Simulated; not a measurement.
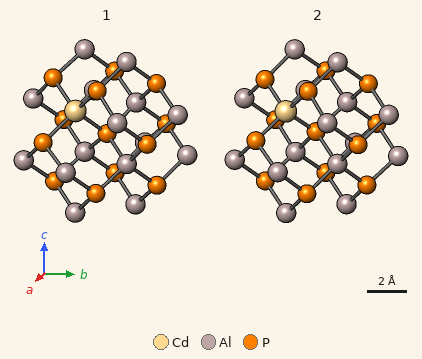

Two geometries of a defect cell of composition Cd₂Al₃₀P₃₂, drawn at one scale. One is the start of a relaxation, the other its converged end. A ball-and-stick model of the atoms within 5.0 Å of the atom that moves most (axes of the cell of the calculation (origin shifted)), seen slightly off an axis.

All numbers below come from an electronic-structure code, DFT, PBEsol, PAW, plane waves. Settings: plane-wave cutoff 420 eV; k-point mesh 1 × 1 × 1; mesh shifted by (0.25, 0.25, 0.25); collinear spin; atoms relaxed in a fixed cell; force threshold 0.03 eV/Å; at most 80 steps.

**Which geometry has the lower energy?**

Structure 1 is the relaxed one. The atoms of the start lie slightly off their symmetric places, so part of the fall in energy undoes that. After 3 geometry steps the energy has fallen by 1.165 eV per cell of the calculation. Largest force component: 1.7 eV/Å at the start, 0.016 eV/Å at the end. The largest move is that of a P atom, 0.17 Å along [−2 2 −3]. Largest moves by element: P 0.17 Å, Al 0.07 Å, Cd 0.04 Å. The cell doesn't change. Some distances before and after: Cd–P 2.353 → 2.512 Å, Cd–P 2.395 → 2.513 Å, Cd–P 2.405 → 2.472 Å, Al–P 2.413 → 2.347 Å. Among the angles between lasting bonds that change: Cd–P–Al 111.2° → 106.3°, Al–P–Al 107.8° → 112.4°, P–Al–P 110.3° → 106.6°. Cost: 7.1 s on 1 × NVIDIA GB300 Max-Q with 8 threads of Arm Neoverse-V2, peak memory 2 GiB.
